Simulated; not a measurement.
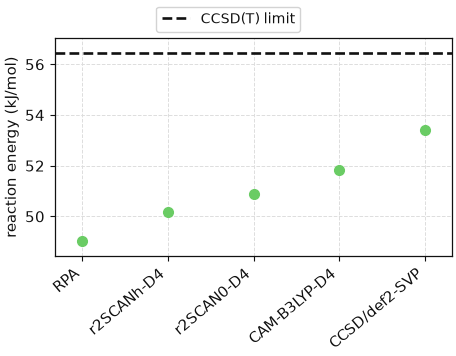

Electronic reaction energy of InH₂SeCl ([Cl][InH][SeH]) + BNH₄ (BN) → BNH₄Se (NB[SeH]) + InH₂Cl ([Cl][InH2]) (SMILES in brackets) at several levels (functionals in def2-TZVPP unless a basis is named), isolated molecules at PBE0-D4 triple-zeta geometries, minima by their frequencies, no zero-point or thermal terms. The line is frozen-core CCSD(T) at the basis limit (MP2 extrapolated from triple and quadruple zeta, plus CCSD(T) less MP2 in a smaller set). RPA holds a correlation term that converges slowly with the basis, so part of the distance to the limit is basis error. The distance of CCSD/def2-SVP to the limit includes basis error. Core potentials past Kr. The limit lies 5.3 kJ/mol from CCSD(T)/def2-TZVPP, so the line itself is uncertain by a part of that.

Q: What range do the values span, the line included?

A: From 49.0 kJ/mol (RPA) to 56.5 kJ/mol (CCSD(T) limit).

Q: Give the values.

A:
| level | kJ/mol | less CCSD(T) limit |
| --- | --- | --- |
| RPA | 49.0 | −7.4 |
| r2SCANh-D4 | 50.2 | −6.3 |
| r2SCAN0-D4 | 50.9 | −5.6 |
| CAM-B3LYP-D4 | 51.8 | −4.6 |
| CCSD/def2-SVP | 53.4 | −3.0 |
| CCSD(T) limit | 56.5 | 0.0 |

Known limits of this run: no scalar relativity up to krypton; outer-core shells are correlated without core-valence functions, which makes the correlated values less sure; spin-orbit coupling is left out, and with In it can shift these values.
